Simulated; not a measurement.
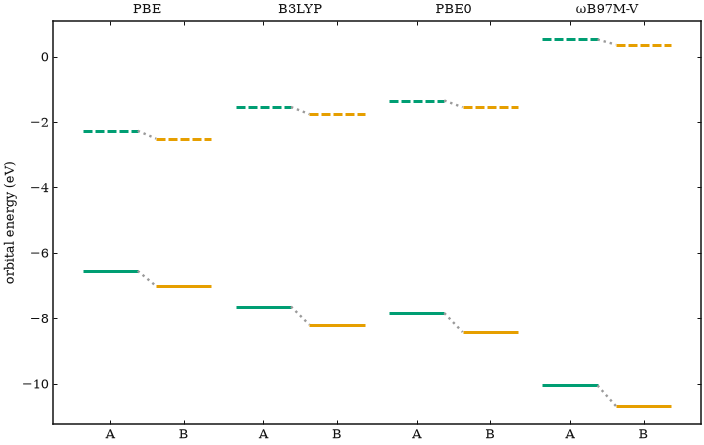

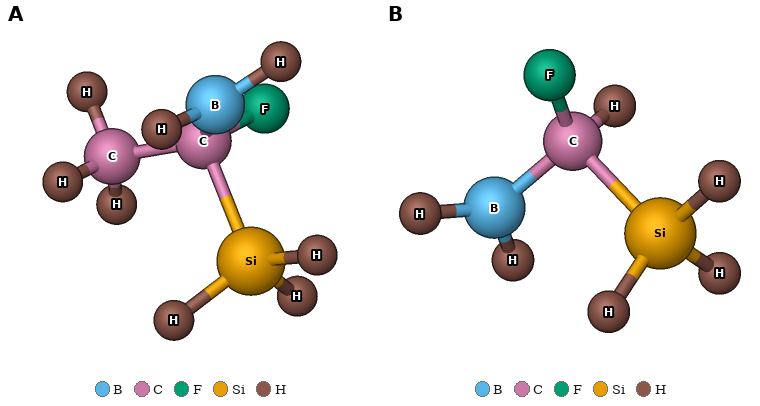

One change: A, C₂H₈BFSi (SMILES B[C@@](C)(F)[SiH3]), becomes B, CH₆BFSi (SMILES B[C@@H](F)[SiH3]). CH₃ on C is replaced by H. HOMO (solid) and LUMO (dashed) computed in def2-TZVPP at PBE0-D4/def2-TZVP geometries, both minima by their frequencies, gas phase. Empty levels above zero depend strongly on the basis.

**What does the change do to HOMO and LUMO?**

PBE: the HOMO falls by 0.46 eV, the LUMO falls by 0.24 eV, and the separation goes from 4.28 to 4.51 eV. B3LYP: the HOMO falls by 0.55 eV, the LUMO falls by 0.22 eV, and the separation goes from 6.10 to 6.44 eV. PBE0: the HOMO falls by 0.58 eV, the LUMO falls by 0.21 eV, and the separation goes from 6.50 to 6.87 eV. ωB97M-V: the HOMO falls by 0.63 eV, the LUMO falls by 0.16 eV, and the separation goes from 10.58 to 11.05 eV.

**Do the functionals agree on the effect?**

They agree on the direction for both levels; the HOMO shift lies between −0.63 and −0.46 eV and the LUMO shift between −0.24 and −0.16 eV, while the separations themselves differ by up to 6.5 eV between functionals.
